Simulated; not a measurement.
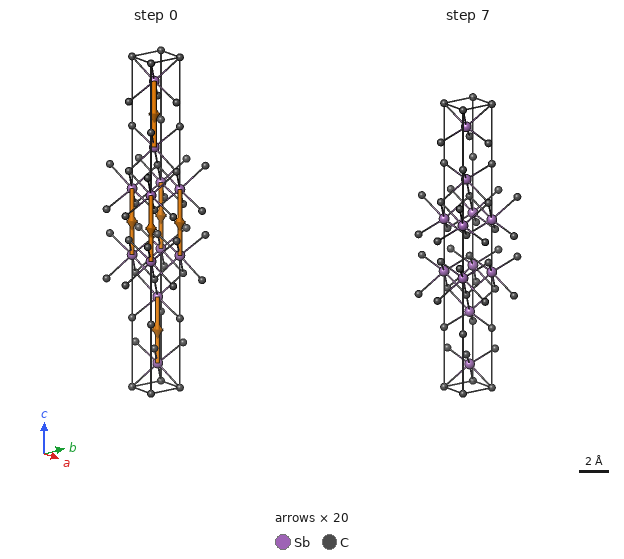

The structure of solid Sb2C3 (built on the tetradymite_166 type) (coarse preliminary run) before (left) and after (right) a relaxation, at one scale. The orange arrows give the displacements (the part carried along by the change of the cell is left out), magnified 20 times.

A ball-and-stick model of the conventional cell (3 times the calculation's cell), seen slightly off an axis. Lengths and directions refer to the drawn axes.

Case: tetradymite type (R-3m, No. 166).

Level of theory: DFT PBE, scalar-relativistic, plane waves, PAW.

The input:
```yaml
crystal:
  lattice:
    - [1.7047595257, 0.9842433711, 7.9024251505]
    - [-1.7047595257, 0.9842433711, 7.9024251505]
    - [0.0, -1.9684867421, 7.9024251505]
  atoms:
    - { symbol: Sb, position: [0.4, 0.4, 0.4] }
    - { symbol: Sb, position: [0.6, 0.6, 0.6] }
    - { symbol: C, position: [0.0, 0.0, 0.0] }
    - { symbol: C, position: [0.2095, 0.2095, 0.2095] }
    - { symbol: C, position: [0.7905, 0.7905, 0.7905] }
basis:
  ecutwfc: 420
kpoints:
  mp_grid: { grid: [6, 6, 6] }
hamiltonian:
  xc: pbe
scf:
  occupations: { method: gaussian, width: 0.1 }
  lower_state_search: "off"
output:
  forces: true
  stress: true
  eigenvalues: true
relax:
  adjacent_minimum: "off"
  f_tol: 0.04
  max_steps: 70
  cell: { stress_tol: 0.4 }
```

Run as
```bash
dft run input.yaml --threads 1 --pin off --max-ram 2560MiB --backend cpu --events-out ev --progress --plain --runs-dir out
```

Q: Summarise the run.

A: The energy falls by 247 meV per atom in 5 accepted moves (7 points after the start). Largest force component: 1.4 eV/Å at the start, 0.0024 eV/Å at the end. Pressure: −11.22 GPa at the start and −0.06 GPa at the end. The line search rejected the trial step at point 4 of the run, counted from 0. The SCF was repeated once at an unchanged geometry on a basis and grid sized afresh for the cell, which shifted the energy by 1.5 meV per atom at most. The largest moves relative to the cell, 0.15 Å, are those of Sb1 and Sb2. Sb1 goes along +c. Largest moves by element: Sb 0.15 Å, C 0.02 Å. The volume changes by −14.3 %, with a = b 3.410 → 3.406 Å (−0.1 %), c 23.707 → 20.350 Å (−14.2 %). Near-neighbour distances that change, for instance: Sb1–C5 2.390 → 2.203 Å, Sb1–C3 2.524 → 2.478 Å. Bond angles that change, for instance: C4–Sb2–C4 91.0° → 101.3°, Sb2–C4–Sb2 91.0° → 101.3°, C3–Sb2–C4 91.9° → 85.4°. The space group stays R-3m (No. 166). Cost: 32 s on 1 thread of Intel(R) Xeon(R) Platinum 8375C CPU @ 2.90GHz (Ice Lake), on a shared host, peak memory 0.43 GiB.
